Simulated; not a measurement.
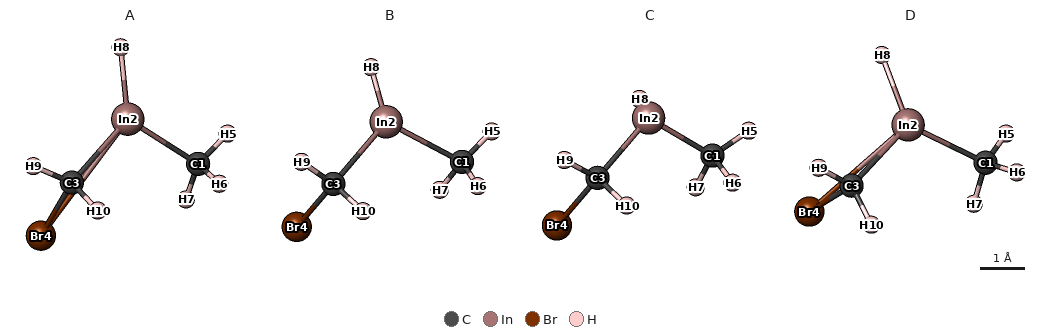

4 geometries from one relaxation of C2H6BrIn (coarse preliminary run), in shuffled order. Style: ball-and-stick. Shown at a tilt.

The start comes from a force field.

Method: RKS PBE-D4/def2-SVP. (force threshold 0.03 eV/Å; at most 200 steps)

**Order the frames from highest to lowest energy.**

C, B, A, D. They are steps 0, 4, 8, 17, at +2833.4 kcal/mol, +50.9 kcal/mol, +3.57 kcal/mol relative to the last. Over 16 accepted moves (17 points after the start) the energy falls by 2833.4 kcal/mol. The largest force component goes from 670 to 0.008 eV/Å. The line search rejected the trial step at point 16 of the run, counted from 0. The largest move after the best rigid fit is that of H8, 1.10 Å. By element the largest moves are H 1.10 Å, Br 0.37 Å, C 0.36 Å, In 0.16 Å. Among the contacts that change: In2–H8 0.504 → 1.743 Å, C1–In2 1.888 → 2.176 Å, In2–C3 1.993 → 2.209 Å, In2–Br4 3.315 → 3.099 Å. Bond angles that change, for instance: In2–C3–Br4 114.5° → 94.8°, In2–C3–H10 105.4° → 117.9°, In2–C1–H5 122.0° → 111.7°.

The run behind this (10 atoms in its input) took 25 s of wall time on 4 threads of Arm Neoverse V2. Launch command: `dft run in.yaml --threads 4 --pin off --events-out ev --progress --plain --max-ram 10444MiB`. The host was shared with other jobs. The program was a development build.
